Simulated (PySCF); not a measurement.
**C3H10BN: NMR shifts at several levels of theory**

Aim: compute the NMR shifts of C3H10BN (`BNCCC`) at several levels, and see how far they spread and what each costs.

Programs: PySCF 2.14.0, with density-fitted response routines of our own. Each step states its level of theory. These are calculated values for one molecule in the gas phase, unless marked as measured. Atoms count from 0, in the outputs and in this text.

## 1. The starting structure

15 atoms, charge 0, multiplicity 1; geometry from: GFN2-xTB. The atoms were then displaced at random by about 0.01 Å, so the start is not that level's minimum.

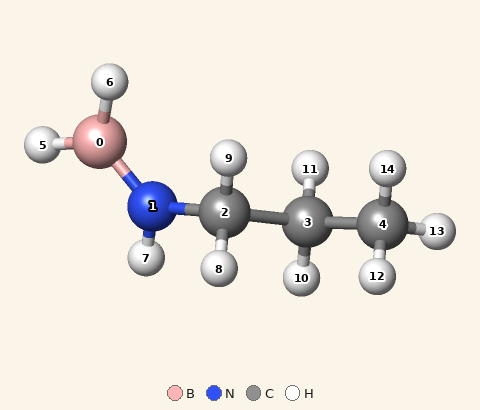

The starting geometry (boron pink, nitrogen blue, carbon grey, hydrogen white), atoms numbered.

## 2. Geometry optimisation at PBE0-D3(BJ)/def2-SVP

What the job is given:

```
{"job": {"xc": "PBE0", "basis": "def2-SVP", "d3": "d3bj", "grid": 1, "shake": 0.01, "kind": "geom"}, "charge": 0, "multiplicity": 1}
B     -2.629330    -0.096440    -0.293060
N     -1.479090    -0.310480     0.375290
C     -0.243140     0.405200     0.242280
C      0.931420    -0.492550    -0.278600
C      2.197640     0.267210    -0.467480
H     -3.573830    -0.760010    -0.087770
H     -2.692540     0.814910    -1.060450
H     -1.384940    -1.064350     1.029990
H      0.071010     0.822860     1.245710
H     -0.378080     1.238820    -0.427070
H      1.046010    -1.322650     0.434110
H      0.590350    -0.921670    -1.222940
H      2.495530     0.716070     0.478030
H      2.968230    -0.383620    -0.811730
H      2.065420     1.069330    -1.174830
```

The run is started by

```console
$ OMP_NUM_THREADS=1 python probes_run.py task.json out
```

This one command runs all jobs of the session in turn.

What it wrote:

```text
step   0  E = -199.57855064  max force = 0.034239
step   1  E = -199.58472585  max force = 0.007218
step   2  E = -199.58503692  max force = 0.001431
step   3  E = -199.58512700  max force = 0.001744
step   4  E = -199.58520523  max force = 0.002601
step   5  E = -199.58528051  max force = 0.001560
step   6  E = -199.58530251  max force = 0.001847
step   7  E = -199.58532715  max force = 0.000584
step   8  E = -199.58533034  max force = 0.000287
optimisation converged
```

Wall time 36 s (1 thread of Arm Neoverse V2, shared host); peak memory 0.51 GiB.

The steps of the relaxation:

| step | energy from step 0 (eV) | largest force component (eV/Å) |
| --- | --- | --- |
| 0 | 0.0000 | 1.7606 |
| 1 | -0.1680 | 0.3712 |
| 2 | -0.1765 | 0.0736 |
| 3 | -0.1790 | 0.0897 |
| 4 | -0.1811 | 0.1337 |
| 5 | -0.1831 | 0.0802 |
| 6 | -0.1837 | 0.0950 |
| 7 | -0.1844 | 0.0300 |
| 8 | -0.1845 | 0.0148 |

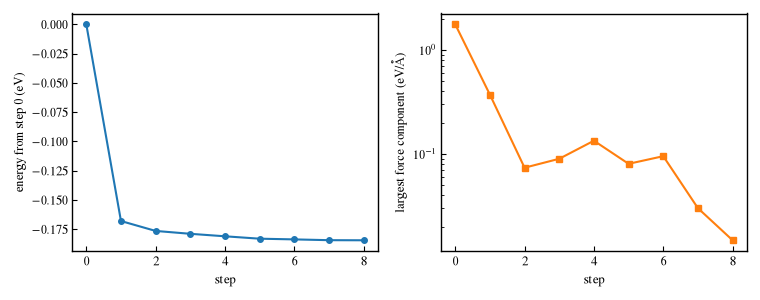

Energy and force, step by step.

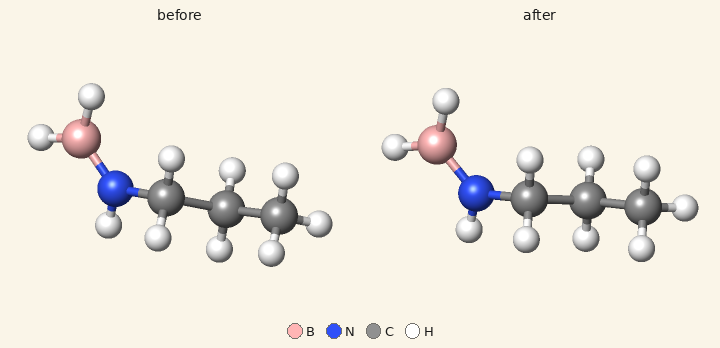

Before and after, at one scale.

Distances of close pairs at the start and the end, largest changes first:

| bond | before (Å) | after (Å) | change (Å) |
| --- | --- | --- | --- |
| C2–C3 | 1.567 | 1.524 | -0.044 |
| B0–N1 | 1.347 | 1.388 | +0.040 |
| B0–H5 | 1.172 | 1.210 | +0.038 |
| C4–H13 | 1.066 | 1.100 | +0.034 |
| C3–C4 | 1.489 | 1.519 | +0.031 |
| C2–H8 | 1.131 | 1.106 | -0.025 |
| C4–H14 | 1.078 | 1.102 | +0.024 |
| C2–H9 | 1.078 | 1.101 | +0.024 |

The end geometry stands in the next job.

| at the end point | value |
| --- | --- |
| point group (found at 0.08 Å tolerance) | C1 |
| rotational constants (GHz, main isotopes) | 17.526, 2.156, 2.140 |
| dipole moment (D) | 2.28 |

## 3. NMR shieldings: PBE0/pcSseg-1

What the job is given:

```
{"job": {"kind": "nmr", "xc": "PBE0", "basis": "pcSseg-1", "pop": false}, "charge": 0, "multiplicity": 1}
B     -2.656574    -0.053342    -0.066082
N     -1.423318    -0.314740     0.514138
C     -0.177618     0.378728     0.280612
C      0.870890    -0.480810    -0.414996
C      2.180165     0.256383    -0.640403
H     -3.601161    -0.750481     0.226634
H     -2.754279     0.866574    -0.847972
H     -1.341582    -1.090631     1.163382
H      0.234488     0.750754     1.237409
H     -0.397755     1.267163    -0.331703
H      1.050922    -1.388885     0.188298
H      0.455147    -0.831793    -1.374539
H      2.623414     0.589898     0.311776
H      2.920469    -0.381751    -1.145039
H      2.032629     1.151448    -1.265833
```

With the program's defaults for keys left out, this is: GIAO PBE0/pcSseg-1 NMR shielding, non-relativistic, gas phase.

What it wrote:

```text
coarse grid: 11608 points
cycle   1  E = -199.6304419606  dE =  2.234e-01  |g| = 3.584e-01  |ddm| = 3.092e+00
cycle   2  E = -199.6314367616  dE = -9.948e-04  |g| = 3.743e-01  |ddm| = 6.203e-01
cycle   3  E = -199.6658351137  dE = -3.440e-02  |g| = 5.492e-02  |ddm| = 3.079e-01
cycle   4  E = -199.6664254382  dE = -5.903e-04  |g| = 2.525e-02  |ddm| = 5.273e-02
cycle   5  E = -199.6665635035  dE = -1.381e-04  |g| = 6.253e-03  |ddm| = 1.854e-02
cycle   6  E = -199.6665723668  dE = -8.863e-06  |g| = 1.245e-03  |ddm| = 5.670e-03
final grid: 109544 points
cycle   7  E = -199.6942651286  dE = -2.907e-05  |g| = 7.887e-03  |ddm| = 2.161e-02
cycle   8  E = -199.6942573020  dE =  7.827e-06  |g| = 9.775e-03  |ddm| = 1.352e-02
cycle   9  E = -199.6942809781  dE = -2.368e-05  |g| = 1.032e-03  |ddm| = 7.464e-03
cycle  10  E = -199.6942812233  dE = -2.451e-07  |g| = 2.326e-04  |ddm| = 7.617e-04
cycle  11  E = -199.6942812339  dE = -1.064e-08  |g| = 5.957e-05  |ddm| = 2.056e-04
cycle  12  E = -199.6942812349  dE = -9.537e-10  |g| = 1.210e-05  |ddm| = 6.360e-05
converged SCF energy = -199.6942812349

GIAO shielding tensors (ppm)
atom      isotropic    diamagn.    paramagn.     s11        s22        s33       span
  0 B       63.765     196.530    -132.765     29.450     47.612    114.234     84.784
  1 N      109.136     320.229    -211.094    -16.247    141.466    202.188    218.435
  2 C      128.287     246.303    -118.016    102.572    119.552    162.737     60.166
  3 C      152.911     248.295     -95.384    136.160    152.171    170.402     34.242
  4 C      171.345     245.770     -74.425    162.904    165.047    186.085     23.181
  5 H       26.662      28.852      -2.191     24.950     26.422     28.612      3.662
  6 H       26.516      30.377      -3.862     24.033     26.608     28.906      4.873
  7 H       26.620      32.031      -5.411     21.548     28.054     30.258      8.709
  8 H       28.265      31.165      -2.899     23.647     29.096     32.053      8.406
  9 H       28.290      32.242      -3.952     24.419     29.079     31.371      6.952
 10 H       29.915      31.576      -1.660     25.714     29.680     34.352      8.639
 11 H       29.889      31.580      -1.691     26.120     29.310     34.237      8.117
 12 H       30.459      28.976       1.483     26.425     28.483     36.469     10.045
 13 H       30.089      27.545       2.544     25.743     27.377     37.145     11.402
 14 H       30.408      29.100       1.308     26.185     28.564     36.474     10.289
```

It took 8.1 s on 1 thread of Arm Neoverse V2, shared host; peak memory 0.71 GiB.

The references, computed at this level on geometries of the same kind, shield at (ppm): 1H TMS 31.27, 13C TMS 184.4, 15N NH3 265.7, 11B BF3·OEt2 100.7. Their shielding less the atom's gives the shift. The references are single molecules in the gas phase, so shifts against H2O, NH3, PH3, H3PO4 or CFCl3 are not on the usual liquid scales and can be off by tens of ppm. Atoms listed in one row are averaged.

| atoms | environment | σ (ppm) | δ (ppm) | δ scaled to CDCl3 |
| --- | --- | --- | --- | --- |
| C2 | sp3 CH2 bonded to N | 128.3 | 56.1 | 54.0 |
| C3 | sp3 CH2 | 152.9 | 31.5 | 30.1 |
| C4 | methyl carbon | 171.3 | 13.1 | 12.2 |
| H5, H6 | hydrogen on a boron bonded to N | 26.59 | 4.68 | – |
| H7 | hydrogen on a nitrogen bonded to C, B | 26.62 | 4.65 | – |
| H8, H9 | hydrogen on an sp3 CH2 bonded to N | 28.28 | 2.99 | 3.05 |
| H10, H11 | hydrogen on an sp3 CH2 | 29.90 | 1.36 | 1.51 |
| H12, H13, H14 | hydrogen on a methyl carbon | 30.32 | 0.95 | 1.12 |
| B0 | boron bonded to N, 2 H | 63.8 | 37.0 | – |
| N1 | nitrogen bonded to C, B, H | 109.1 | 156.5 | – |

The scaled column applies a straight-line fit of computed shieldings to shifts measured in CDCl3 (root-mean-square error 0.21 ppm for H, 2.0 ppm for C).

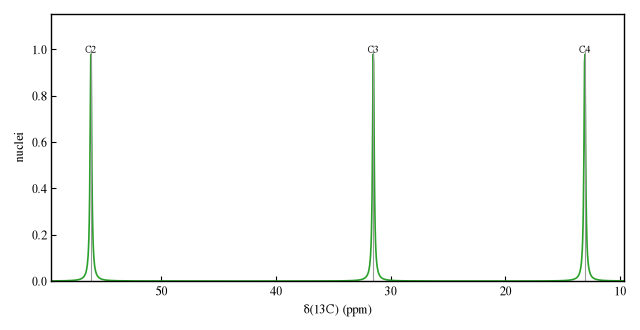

13C lines at the computed shifts, without couplings. Lines are broadened to a width of 0.17 ppm (Lorentzian).

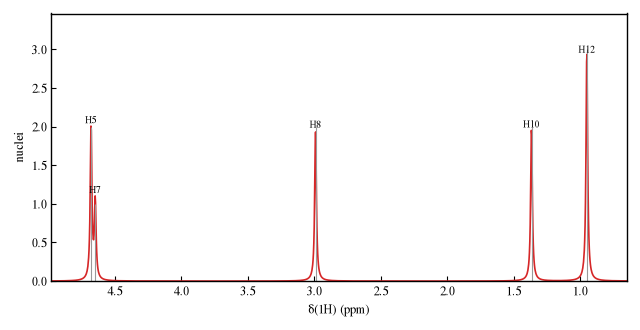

1H lines at the computed shifts, without couplings. Lines are broadened to a width of 0.01 ppm (Lorentzian).

## 4. Shielding tensors: mPW1PW91/pcSseg-1

The job, as its differences from that of step 3:

```diff
@@ -1,2 +1,2 @@
-{"job": {"kind": "nmr", "xc": "PBE0", "basis": "pcSseg-1", "pop": false}, "charge": 0, "multiplicity": 1}
+{"job": {"kind": "nmr", "xc": "mPW1PW91", "basis": "pcSseg-1", "pop": false}, "charge": 0, "multiplicity": 1}
 B     -2.656574    -0.053342    -0.066082
```

With the program's defaults for keys left out, this is: GIAO mPW1PW91/pcSseg-1 NMR shielding, non-relativistic, gas phase.

What it wrote:

```text
coarse grid: 11608 points
cycle   1  E = -199.8351387020  dE =  2.223e-01  |g| = 3.623e-01  |ddm| = 3.095e+00
cycle   2  E = -199.8357547238  dE = -6.160e-04  |g| = 3.802e-01  |ddm| = 6.242e-01
cycle   3  E = -199.8709423804  dE = -3.519e-02  |g| = 5.742e-02  |ddm| = 3.110e-01
cycle   4  E = -199.8715901619  dE = -6.478e-04  |g| = 2.569e-02  |ddm| = 5.392e-02
cycle   5  E = -199.8717330425  dE = -1.429e-04  |g| = 6.189e-03  |ddm| = 1.887e-02
cycle   6  E = -199.8717418368  dE = -8.794e-06  |g| = 1.247e-03  |ddm| = 5.713e-03
final grid: 109544 points
cycle   7  E = -199.9005846208  dE = -3.120e-05  |g| = 5.625e-03  |ddm| = 2.069e-02
cycle   8  E = -199.9005810117  dE =  3.609e-06  |g| = 6.867e-03  |ddm| = 9.746e-03
cycle   9  E = -199.9005927973  dE = -1.179e-05  |g| = 6.775e-04  |ddm| = 5.280e-03
cycle  10  E = -199.9005928990  dE = -1.017e-07  |g| = 2.184e-04  |ddm| = 5.432e-04
cycle  11  E = -199.9005929083  dE = -9.294e-09  |g| = 5.264e-05  |ddm| = 1.719e-04
cycle  12  E = -199.9005929091  dE = -7.517e-10  |g| = 1.014e-05  |ddm| = 5.704e-05
converged SCF energy = -199.9005929091

GIAO shielding tensors (ppm)
atom      isotropic    diamagn.    paramagn.     s11        s22        s33       span
  0 B       63.850     196.412    -132.562     29.595     47.906    114.049     84.454
  1 N      109.328     320.429    -211.101    -15.402    141.949    201.436    216.838
  2 C      127.713     246.417    -118.703    102.209    119.069    161.861     59.652
  3 C      152.104     248.440     -96.336    135.515    151.262    169.535     34.019
  4 C      170.291     245.730     -75.440    161.939    164.070    184.863     22.925
  5 H       26.745      28.905      -2.160     25.028     26.501     28.706      3.677
  6 H       26.604      30.445      -3.841     24.126     26.681     29.006      4.880
  7 H       26.728      32.094      -5.367     21.649     28.152     30.382      8.734
  8 H       28.334      31.246      -2.912     23.713     29.169     32.121      8.408
  9 H       28.349      32.330      -3.981     24.471     29.157     31.420      6.948
 10 H       29.975      31.652      -1.678     25.796     29.750     34.377      8.581
 11 H       29.944      31.663      -1.719     26.193     29.379     34.261      8.068
 12 H       30.508      29.027       1.480     26.501     28.548     36.474      9.974
 13 H       30.144      27.572       2.572     25.834     27.445     37.153     11.319
 14 H       30.457      29.158       1.300     26.263     28.630     36.479     10.216
```

Wall time 8.1 s (1 thread of Arm Neoverse V2, shared host); peak memory 0.71 GiB.

In short: δ C2 55.8, C3 31.4, C4 13.3, B0 36.9, H5 4.64, H7 4.59 ppm (means over like atoms).

## 5. Nuclear shieldings: WP04/pcSseg-1

The job, as its differences from that of step 4:

```diff
@@ -1,2 +1,2 @@
-{"job": {"kind": "nmr", "xc": "mPW1PW91", "basis": "pcSseg-1", "pop": false}, "charge": 0, "multiplicity": 1}
+{"job": {"kind": "nmr", "xc": "WP04", "basis": "pcSseg-1", "pop": false}, "charge": 0, "multiplicity": 1}
 B     -2.656574    -0.053342    -0.066082
```

Method: GIAO WP04/pcSseg-1 NMR shielding, non-relativistic, gas phase.

What it wrote:

```text
coarse grid: 11608 points
cycle   1  E = -205.0823910120  dE =  1.268e-01  |g| = 6.456e-01  |ddm| = 3.206e+00
cycle   2  E = -204.9922542891  dE =  9.014e-02  |g| = 8.905e-01  |ddm| = 1.125e+00
cycle   3  E = -205.1817648548  dE = -1.895e-01  |g| = 1.521e-01  |ddm| = 6.940e-01
cycle   4  E = -205.1871389284  dE = -5.374e-03  |g| = 3.568e-02  |ddm| = 1.181e-01
cycle   5  E = -205.1874067858  dE = -2.679e-04  |g| = 1.139e-02  |ddm| = 3.327e-02
cycle   6  E = -205.1874390163  dE = -3.223e-05  |g| = 2.457e-03  |ddm| = 1.150e-02
cycle   7  E = -205.1874405993  dE = -1.583e-06  |g| = 5.116e-04  |ddm| = 2.454e-03
final grid: 109544 points
cycle   8  E = -205.2296569768  dE = -5.130e-05  |g| = 8.348e-03  |ddm| = 2.762e-02
cycle   9  E = -205.2296397565  dE =  1.722e-05  |g| = 1.195e-02  |ddm| = 1.432e-02
cycle  10  E = -205.2296738202  dE = -3.406e-05  |g| = 1.595e-03  |ddm| = 8.531e-03
cycle  11  E = -205.2296744061  dE = -5.859e-07  |g| = 2.677e-04  |ddm| = 1.103e-03
cycle  12  E = -205.2296744202  dE = -1.406e-08  |g| = 9.365e-05  |ddm| = 2.744e-04
cycle  13  E = -205.2296744226  dE = -2.440e-09  |g| = 1.502e-05  |ddm| = 9.598e-05
cycle  14  E = -205.2296744227  dE = -4.701e-11  |g| = 5.163e-06  |ddm| = 1.420e-05
converged SCF energy = -205.2296744227

GIAO shielding tensors (ppm)
atom      isotropic    diamagn.    paramagn.     s11        s22        s33       span
  0 B       58.874     196.388    -137.513     25.640     43.925    107.058     81.418
  1 N      108.865     322.635    -213.770     -3.749    141.867    188.476    192.226
  2 C      116.457     248.121    -131.664     91.088    108.845    149.440     58.352
  3 C      139.694     249.756    -110.061    123.362    138.353    157.367     34.005
  4 C      157.356     246.320     -88.964    149.098    151.021    171.949     22.851
  5 H       27.598      29.379      -1.781     25.913     27.333     29.548      3.634
  6 H       27.500      31.295      -3.795     25.141     27.443     29.915      4.774
  7 H       27.382      32.633      -5.250     22.351     28.635     31.160      8.810
  8 H       28.719      32.113      -3.394     24.270     29.563     32.325      8.055
  9 H       28.722      33.333      -4.610     24.948     29.639     31.580      6.632
 10 H       30.284      32.353      -2.069     26.420     30.150     34.282      7.862
 11 H       30.220      32.492      -2.272     26.741     29.782     34.138      7.398
 12 H       30.753      29.602       1.151     27.076     28.969     36.214      9.138
 13 H       30.455      27.461       2.993     26.569     27.909     36.885     10.316
 14 H       30.703      29.823       0.880     26.861     29.041     36.206      9.344
```

Run time: 8.5 s. Hardware: 1 thread of Arm Neoverse V2, shared host; peak memory 0.71 GiB.

In short: δ C2 56.0, C3 32.7, C4 15.1, B0 36.8, H7 4.18, H5 4.02 ppm (means over like atoms).

## 6. Shielding tensors: B97-2/pcSseg-1

The job, as its differences from that of step 5:

```diff
@@ -1,2 +1,2 @@
-{"job": {"kind": "nmr", "xc": "WP04", "basis": "pcSseg-1", "pop": false}, "charge": 0, "multiplicity": 1}
+{"job": {"kind": "nmr", "xc": "B97-2", "basis": "pcSseg-1", "pop": false}, "charge": 0, "multiplicity": 1}
 B     -2.656574    -0.053342    -0.066082
```

With the program's defaults for keys left out, this is: GIAO B97-2/pcSseg-1 NMR shielding, non-relativistic, gas phase.

What it wrote:

```text
coarse grid: 11608 points
cycle   1  E = -199.8177904100  dE =  1.944e-01  |g| = 3.685e-01  |ddm| = 3.107e+00
cycle   2  E = -199.8149648940  dE =  2.826e-03  |g| = 4.041e-01  |ddm| = 6.575e-01
cycle   3  E = -199.8550580432  dE = -4.009e-02  |g| = 6.147e-02  |ddm| = 3.348e-01
cycle   4  E = -199.8558420484  dE = -7.840e-04  |g| = 2.548e-02  |ddm| = 5.801e-02
cycle   5  E = -199.8559831859  dE = -1.411e-04  |g| = 6.267e-03  |ddm| = 1.915e-02
cycle   6  E = -199.8559922875  dE = -9.102e-06  |g| = 1.371e-03  |ddm| = 5.989e-03
final grid: 109544 points
cycle   7  E = -199.8764359258  dE = -4.682e-05  |g| = 2.736e-03  |ddm| = 2.229e-02
cycle   8  E = -199.8764347883  dE =  1.138e-06  |g| = 3.608e-03  |ddm| = 4.410e-03
cycle   9  E = -199.8764376815  dE = -2.893e-06  |g| = 4.861e-04  |ddm| = 2.411e-03
cycle  10  E = -199.8764377282  dE = -4.671e-08  |g| = 1.811e-04  |ddm| = 4.983e-04
cycle  11  E = -199.8764377361  dE = -7.957e-09  |g| = 4.495e-05  |ddm| = 1.689e-04
cycle  12  E = -199.8764377367  dE = -5.356e-10  |g| = 7.191e-06  |ddm| = 4.494e-05
converged SCF energy = -199.8764377367

GIAO shielding tensors (ppm)
atom      isotropic    diamagn.    paramagn.     s11        s22        s33       span
  0 B       66.327     196.403    -130.077     33.235     51.644    114.101     80.866
  1 N      112.733     320.330    -207.598     -7.200    144.797    200.601    207.801
  2 C      128.172     246.436    -118.265    102.980    119.782    161.753     58.773
  3 C      151.986     248.347     -96.361    135.626    151.011    169.320     33.694
  4 C      170.049     245.633     -75.584    161.747    163.713    184.686     22.939
  5 H       26.885      29.014      -2.129     25.191     26.616     28.849      3.658
  6 H       26.745      30.595      -3.850     24.345     26.796     29.095      4.749
  7 H       26.837      32.155      -5.317     21.775     28.189     30.547      8.772
  8 H       28.382      31.346      -2.964     23.776     29.224     32.144      8.368
  9 H       28.415      32.442      -4.027     24.566     29.249     31.430      6.865
 10 H       30.022      31.732      -1.710     25.906     29.817     34.343      8.437
 11 H       29.995      31.760      -1.765     26.301     29.450     34.232      7.931
 12 H       30.552      29.121       1.430     26.602     28.616     36.437      9.836
 13 H       30.192      27.593       2.599     25.944     27.526     37.106     11.162
 14 H       30.503      29.261       1.241     26.370     28.699     36.438     10.068
```

Run time: 8.6 s. Hardware: 1 thread of Arm Neoverse V2, shared host; peak memory 0.71 GiB.

Key values: δ C2 55.5, C3 31.7, C4 13.6, B0 35.5, H5 4.56, H7 4.54 ppm (means over like atoms).

## 7. Shielding tensors: BHandHLYP/pcSseg-1

The job, as its differences from that of step 6:

```diff
@@ -1,2 +1,2 @@
-{"job": {"kind": "nmr", "xc": "B97-2", "basis": "pcSseg-1", "pop": false}, "charge": 0, "multiplicity": 1}
+{"job": {"kind": "nmr", "xc": "BHandHLYP", "basis": "pcSseg-1", "pop": false}, "charge": 0, "multiplicity": 1}
 B     -2.656574    -0.053342    -0.066082
```

With the program's defaults for keys left out, this is: GIAO BHandHLYP/pcSseg-1 NMR shielding, non-relativistic, gas phase.

What it wrote:

```text
coarse grid: 11608 points
cycle   1  E = -199.7679759314  dE =  3.601e-01  |g| = 3.003e-01  |ddm| = 3.053e+00
cycle   2  E = -199.7863092549  dE = -1.833e-02  |g| = 1.919e-01  |ddm| = 3.958e-01
cycle   3  E = -199.7942224140  dE = -7.913e-03  |g| = 5.244e-02  |ddm| = 1.567e-01
cycle   4  E = -199.7947518103  dE = -5.294e-04  |g| = 1.973e-02  |ddm| = 4.092e-02
cycle   5  E = -199.7948398039  dE = -8.799e-05  |g| = 3.163e-03  |ddm| = 1.460e-02
cycle   6  E = -199.7948420395  dE = -2.236e-06  |g| = 7.275e-04  |ddm| = 2.694e-03
final grid: 109544 points
cycle   7  E = -199.8200426101  dE = -1.427e-05  |g| = 3.240e-03  |ddm| = 1.179e-02
cycle   8  E = -199.8200429060  dE = -2.959e-07  |g| = 3.119e-03  |ddm| = 4.572e-03
cycle   9  E = -199.8200452090  dE = -2.303e-06  |g| = 2.550e-04  |ddm| = 2.180e-03
cycle  10  E = -199.8200452205  dE = -1.147e-08  |g| = 1.438e-04  |ddm| = 2.386e-04
cycle  11  E = -199.8200452250  dE = -4.537e-09  |g| = 1.405e-05  |ddm| = 1.100e-04
cycle  12  E = -199.8200452251  dE = -6.520e-11  |g| = 5.789e-06  |ddm| = 1.967e-05
converged SCF energy = -199.8200452251

GIAO shielding tensors (ppm)
atom      isotropic    diamagn.    paramagn.     s11        s22        s33       span
  0 B       65.162     195.215    -130.053     30.269     50.874    114.343     84.074
  1 N      115.471     320.930    -205.458     -8.766    149.480    205.700    214.467
  2 C      129.395     245.017    -115.622    104.577    120.931    162.678     58.102
  3 C      152.231     247.257     -95.026    135.269    151.345    170.077     34.808
  4 C      170.698     244.684     -73.985    162.250    164.805    185.041     22.791
  5 H       27.013      29.033      -2.020     25.258     26.590     29.191      3.933
  6 H       26.874      30.548      -3.674     24.487     26.775     29.361      4.874
  7 H       27.130      32.243      -5.113     21.751     28.471     31.168      9.418
  8 H       28.551      31.274      -2.723     23.822     29.343     32.488      8.665
  9 H       28.538      32.331      -3.792     24.537     29.376     31.702      7.165
 10 H       30.125      31.660      -1.534     25.901     29.908     34.567      8.665
 11 H       30.092      31.657      -1.565     26.305     29.529     34.442      8.136
 12 H       30.614      29.073       1.541     26.557     28.657     36.630     10.073
 13 H       30.256      27.612       2.644     25.903     27.537     37.327     11.425
 14 H       30.565      29.203       1.362     26.313     28.735     36.646     10.333
```

Run time: 8.5 s. Hardware: 1 thread of Arm Neoverse V2, shared host; peak memory 0.71 GiB.

This run: δ C2 54.6, C3 31.7, C4 13.3, B0 39.4, H5 4.50, H7 4.31 ppm (means over like atoms).

[end of part 1 of 2]
